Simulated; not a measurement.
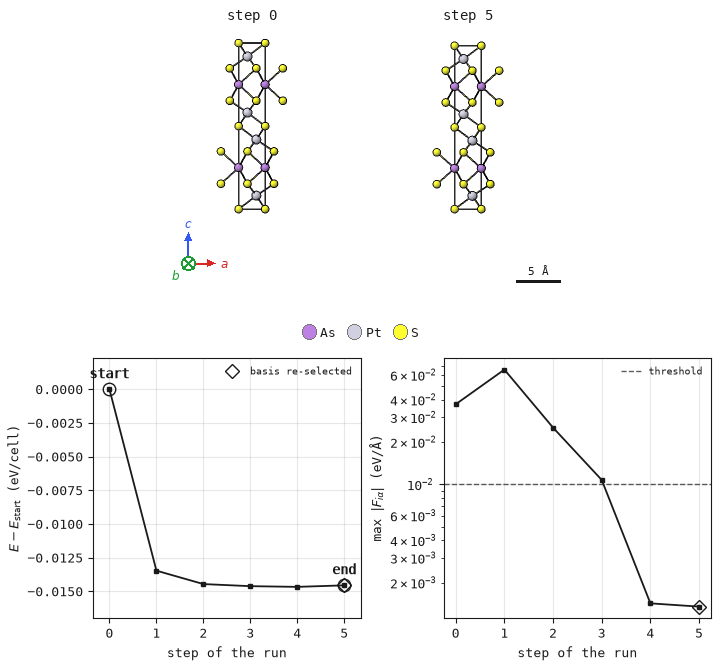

First and last geometry of a relaxation of crystalline AsPt2S3 (built on the MAX phase (312) type), with the history of the run. Style: ball-and-stick. Shown: the cell of the calculation, along the b axis.

Case: MAX phase (312) type (P6_3/mmc, No. 194).

These are results of an electronic-structure code, DFT PBE, scalar-relativistic, plane waves, PAW, not measurements. (plane-wave cutoff 420 eV; k-point mesh 12 × 12 × 2; occupations gaussian; smearing width 0.1 eV; no spin polarisation; cell and atoms relaxed; force threshold 0.01 eV/Å; at most 80 steps)

Read the history and describe the run.

Answer. It converged. The energy falls by 14.5 meV per cell of the calculation in 4 accepted moves (5 points after the start). Largest force component: 0.037 eV/Å at the start, 0.0014 eV/Å at the end. Pressure: −0.21 GPa at the start and 0.00 GPa at the end. At 1 point the geometry stayed and the basis and grid were re-selected for the new cell (energy shift of 0.1 meV per cell of the calculation at most each time). No atom moves by more than 0.005 Å relative to the cell. The volume changes by −0.2 %, with a = b 3.520 → 3.545 Å (+0.7 %), c 19.096 → 18.786 Å (−1.6 %). Among the contacts that change: As–S 2.756 → 2.745 Å, Pt–S 2.555 → 2.550 Å. The space group stays P6_3/mmc (No. 194). Cost: 57 s on 1 thread of AMD EPYC 9R45 96-Core Processor (Zen 5), with other jobs on the host, peak memory 0.83 GiB.
